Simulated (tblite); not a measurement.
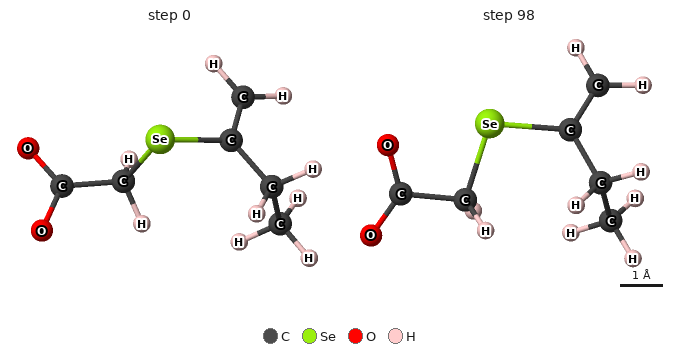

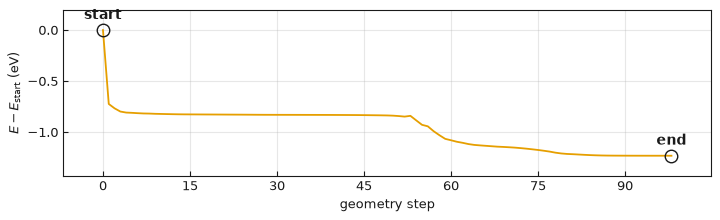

First and last geometry of a relaxation of C$_{6}$H$_{9}$O$_{2}$Se (charge −1), with the history of the run. Style: ball-and-stick. Shown at a tilt.

These are results of GFN2-xTB geometry optimisation, gas phase in tblite, not measurements. 

### What do the curves and the structures tell?

It converged. The energy falls by 1.230 eV in 98 geometry steps. An H atom moves most after the best rigid fit: 1.23 Å. Largest moves by element: H 1.23 Å, O 1.01 Å, Se 1.01 Å, C 0.48 Å. Among the contacts that change: O–Se 3.494 → 2.492 Å, C–O 1.385 → 1.227 Å, C–C 1.496 → 1.573 Å, C–H 1.119 → 1.096 Å. Among the angles between lasting bonds that change: O–C–O 119.1° → 130.0°, C–Se–C 91.3° → 101.1°, Se–C–C 109.3° → 99.7°. Among other motions, groups turn about C–C by about 90°, C–Se by about 55°. The run took 0.96 s on 1 thread of Intel(R) Xeon(R) Processor @ 2.70GHz, with other jobs on the host.

```
step  E − E(0), eV
   0        0.0000
   1       -0.7234
   2       -0.7662
   3       -0.7977
   4       -0.8077
   5       -0.8103
   6       -0.8137
   7       -0.8165
   8       -0.8175
   9       -0.8198
  10       -0.8211
  15       -0.8256
  19       -0.8267
  24       -0.8282
  29       -0.8297
  33       -0.8301
  38       -0.8307
  42       -0.8315
  47       -0.8341
  52       -0.8472
  56       -0.9423
  61       -1.0935
  66       -1.1333
  70       -1.1473
  75       -1.1741
  79       -1.2081
  84       -1.2243
  89       -1.2296
  93       -1.2302
  98       -1.2304
```
